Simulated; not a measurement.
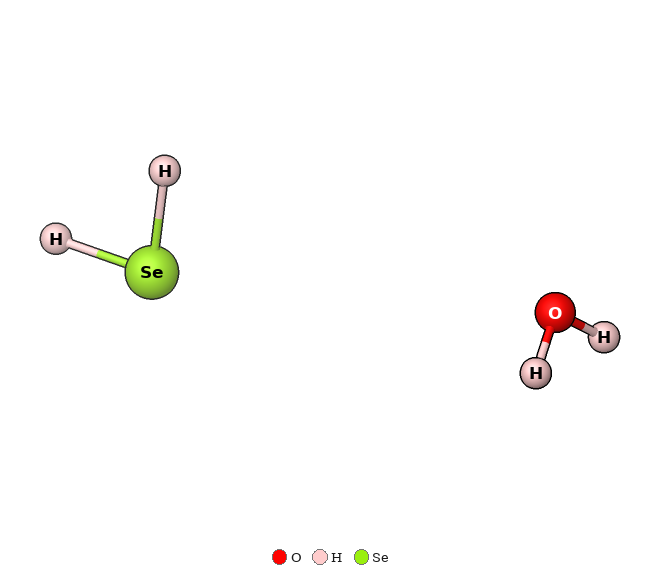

Simulated data, not a measurement (program: the program).

Geometry: a pair of rigid molecules at a changed separation.

What is the molecular formula?

Answer. H₄OSe, 6 atoms: 4 hydrogen, 1 oxygen and 1 selenium. Judged by distances it falls into 2 fragments: H2O, H2Se.

Give a SMILES string for it.

Answer. O.[SeH2]

Count the bonded pairs by element.

Answer. 2 O–H, 2 Se–H.

Cost: the PBE-D4/def2-TZVPPD run behind this (6 atoms in its input) took 1.4 s (wall time) on 2 threads of Arm Neoverse V1. The host was shared, so the time is rough. The program was a development build.
